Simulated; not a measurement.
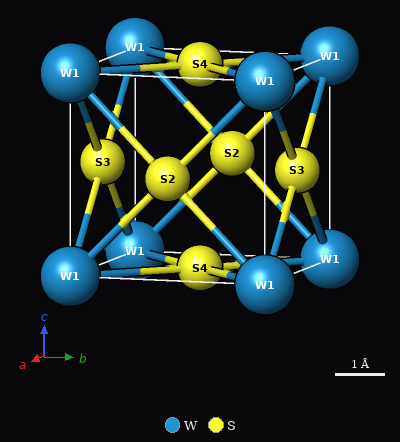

*The structure as given in the input (ball-and-stick view of the cell of the calculation, seen slightly off an axis; atoms are numbered from 1 in the order of the input).*

## Run report: WS3, single-point calculation

System: WS3 (Pm-3m, 4 atoms in the cell).
Method: DFT PBE, scalar-relativistic, plane waves, PAW, no spin polarisation.

The structure was made by swapping elements on the sites of another compound; it need not be a known phase. It belongs to a series of runs on one base structure; here: Cu3Au (L1_2) type (Pm-3m, No. 221). Figures and captions count atoms from 1; the log counts them from 0 in places.

**The input**
```yaml
crystal:
  lattice:
    - [4.2608321328, 0.0, 0.0]
    - [0.0, 4.2608321328, 0.0]
    - [0.0, 0.0, 4.2608321328]
  atoms:
    - { symbol: W, position: [0.0, 0.0, 0.0] }
    - { symbol: S, position: [0.0, 0.5, 0.5] }
    - { symbol: S, position: [0.5, 0.0, 0.5] }
    - { symbol: S, position: [0.5, 0.5, 0.0] }
basis:
  ecutwfc: 420
kpoints:
  mp_grid: { grid: [4, 4, 4] }
hamiltonian:
  xc: pbe
scf:
  occupations: { method: gaussian, width: 0.1 }
  lower_state_search: "off"
output:
  forces: true
  stress: true
  eigenvalues: true
```

Run on 1 thread of Arm Neoverse V2, 128 GiB of memory available, shared host.

Run as:
```bash
dft run input.yaml --threads 1 --pin off --max-ram 2560MiB --backend cpu --events-out ev --progress --plain --runs-dir out
```

**Output**
```
Engine: dft, aarch64-unknown-linux-gnu
Pseudopotentials: kind: paw
Pseudopotential: W, paw, valence charge 14, recommended cutoff 420 eV (normal), W.paw
Pseudopotential: S, paw, valence charge 6, recommended cutoff 420 eV (normal), S.paw
Functional definition: PBE
  parameter kappa = 0.804
  parameter beta = 0.06672455060314922
  exchange = pbe_x(kappa = kappa, mu = beta*pi^2/3)
  correlation = pbe_c(beta = beta)
Crystal: 4 atoms, lattice volume = 77.354 Å³
Basis set: ecut = 420 eV, 1503 PW (Γ), exchange–correlation on 60×60×60 points (8 copies of the dense FFT grid, shifted against one another)
Bands: 20, of which v1, the nominal top of the filled ones, is band 16 counted from 1 (15 counted from 0)
Symmetry: 48 space group operations
Space group: Pm-3m (ITA 221), of the structure as read, at distance tolerance 4.3e-5 Å
k-points: 10 of 64
Non-local potential: W, projectors of the file, l = 0: 3, l = 1: 2, l = 2: 2, l = 3: 1
Non-local potential: S, projectors of the file, l = 0: 2, l = 1: 2, l = 2: 2
PAW form: soft (Blöchl's): semilocal exchange-correlation on the pseudo side does not see the compensation charge
PAW one-centre angular grid: W, 590 points (default); XC on 64 Gauss nodes
PAW one-centre angular grid: S, 110 points (default); XC on 64 Gauss nodes
Initial density: superposition of atomic densities (neutral atoms: chi_scale 0, normalization atom), corrected by the library's trained network
Initial wavefunctions: pseudopotential atomic-orbital guess
Functional: x = pbe(κ = 0.804, μ = 0.2195149727645171), c = pbe(β = 0.06672455060314922)
SCF iter   1: F=—  HF=-13085.231930 eV  |F-HF|=—  |Δ(HF+E_count)|=         —  Δρ=1.42e-2  dr2=4.24e-1  ethr=1.77e-3  ⟨swp⟩=5.5  Hψ=990  notcnv=0
preconditioner: auto → Kerker (q_TF=auto, 2.355 Å⁻¹)  [metal: Δε(μ)=0.027 eV  Ē_g=6.101 eV  σ=0.100 eV  W_gap=0.15  n_scr=18 (ndim 8)  ℏωp=20.7 eV  f_vac=0.000  D(μ)=7.46/eV (n_scr^D=92)]
SCF iter   2: F=—  HF=-13085.213961 eV  |F-HF|=—  |Δ(HF+E_count)|=   1.80e-2  Δρ=5.41e-3  dr2=6.54e-2  ethr=1.33e-3  ⟨swp⟩=1.0  Hψ=280  notcnv=0
SCF iter   3: F=—  HF=-13085.211324 eV  |F-HF|=—  |Δ(HF+E_count)|=   2.64e-3  Δρ=1.27e-3  dr2=8.84e-4  ethr=2.04e-4  ⟨swp⟩=1.0  Hψ=200  notcnv=0
SCF iter   4: F=—  HF=-13085.211399 eV  |F-HF|=—  |Δ(HF+E_count)|=   7.44e-5  Δρ=3.56e-4  dr2=2.47e-4  ethr=2.76e-6  ⟨swp⟩=2.1  Hψ=320  notcnv=0
SCF iter   5: F=—  HF=-13085.211393 eV  |F-HF|=—  |Δ(HF+E_count)|=   5.62e-6  Δρ=7.53e-5  dr2=1.16e-5  ethr=7.71e-7  ⟨swp⟩=1.0  Hψ=200  notcnv=0
SCF iter   6: F=—  HF=-13085.211832 eV  |F-HF|=—  |Δ(HF+E_count)|=   4.39e-4  Δρ=8.77e-6  dr2=7.98e-8  ethr=3.13e-10  ⟨swp⟩=4.1  Hψ=834  notcnv=0
SCF iter   7: F=-13085.211832 eV  HF=-13085.211832 eV  |F-HF|=1.76e-9  |Δ(HF+E_count)|=   1.58e-8  Δρ=2.30e-6  dr2=5.25e-9  ethr=2.49e-10  ⟨swp⟩=2.0  Hψ=673  notcnv=0
SCF 1 converged in 7 iterations: F = -13085.211832 eV  dr2 = 5.25e-9
  greatest PAW one-centre occupation: 0.999 electrons in one spin orbital (limit 2), on the W atom at site 0 (counted from 0), in its partial waves of l = 0
SCF converged after 7 iterations
Free energy (F): -13085.211832 eV
Harris-Foulkes:  -13085.211832 eV  (|F-HF|=1.76e-9)
Internal energy: -13085.167765 eV  (E = F + TS)
E sigma→0 (E₀):  -13085.189798 eV
Entropy (-TS):   -0.044067 eV (-11.017 meV/atom)
Fermi energy:    9.680671 eV
--- Per-component energies (eV) ---
  E_band       = -202.490008
  E_kinetic    = 747.884479
  E_local      = -1280.393539  (includes V_loc(G=0)·N_el)
  E_nonlocal   = 90.547163
  E_hartree    = 432.830863
  E_xc         = -546.997455
  E_vxc        = -486.403220  (∫ρ·V_xc dr)
  E_paw        = -10362.832985  (= ΣΔE_a)
  E_vpaw       = -139.784619  (= ΣTr[D̂ρ^β])
  E_aug_tail   = -0.000063  (compensation charges beyond the density's cutoff)
  E_ewald      = -2166.206228
  E_smearing   = -0.044067  (= −TS)
  E_closure    = 0.000000  (closes the sum)
  Σ components = -13085.211832   (vs F -13085.211832, Δ=0.00e0)
--- Forces (eV/Å), atoms counted from 1 ---
  atom   1  W     -0.00000000     0.00000000    -0.00000000
  atom   2  S      0.00000000    -0.00000000    -0.00000000
  atom   3  S      0.00000000    -0.00000000    -0.00000000
  atom   4  S     -0.00000000    -0.00000000     0.00000000
  max |Σ_I F_I| component: 2.76e-30 eV/Å
--- Stress (GPa, compression-positive) ---
      -17.809393      -0.000000       0.000000
       -0.000000     -17.809393       0.000000
        0.000000       0.000000     -17.809393
  P = ⅓ Tr σ = -17.8094 GPa (-178.094 kbar)
--- Band table (eV; the first three rows and the last of 10) ---
  k-point 0: bands = ["-65.2559", "-29.3781", "-29.3781", "-29.3781", "-5.2989", "-1.7986", "-1.7986", "4.6611", "4.6611", "4.6611", "8.1959", "8.1959", "8.1959", "8.8651", "8.8651", "9.0510", "9.0510", "9.0510", "9.4830", "10.2315"]
  k-point 1: bands = ["-65.2559", "-29.3811", "-29.3779", "-29.3779", "-4.9337", "-2.4448", "-1.7065", "4.7903", "4.7903", "4.9638", "6.5330", "7.2383", "7.2383", "8.6833", "9.1197", "9.4021", "9.6312", "9.6312", "10.6486", "10.6486"]
  k-point 2: bands = ["-65.2558", "-29.3841", "-29.3776", "-29.3776", "-4.2210", "-3.4152", "-1.6081", "4.9300", "4.9300", "5.5116", "5.7535", "6.8165", "6.8165", "7.6882", "9.1150", "9.1150", "9.1915", "9.7231", "11.7553", "11.9249"]
  k-point 9: bands = ["-65.2557", "-29.3828", "-29.3828", "-29.3828", "-2.9477", "-2.9477", "-2.9477", "3.3770", "4.1271", "4.1271", "4.1271", "8.6586", "9.8400", "9.8400", "9.8972", "9.8972", "9.8972", "10.3119", "10.3119", "10.3119"]
```

**Results in brief**

| quantity | value |
| --- | --- |
| outcome | converged |
| space group (tolerance 0.01 Å) | Pm-3m (221) |
| electrons treated | 32 |
| free energy | −13085.2118 eV |
| Fermi energy | 9.681 eV |
| gap on the k-point mesh | none (metallic) |
| pressure | −17.81 GPa |
| largest force (length of the vector) | under 0.001 eV/Å |
| wall time | 1.3 s |
| peak memory | 0.29 GiB |

**Remarks**

Spin–orbit coupling is left out, which matters for W. The cell is under a tension of 17.8 GPa at this level, so it is not at its equilibrium volume.
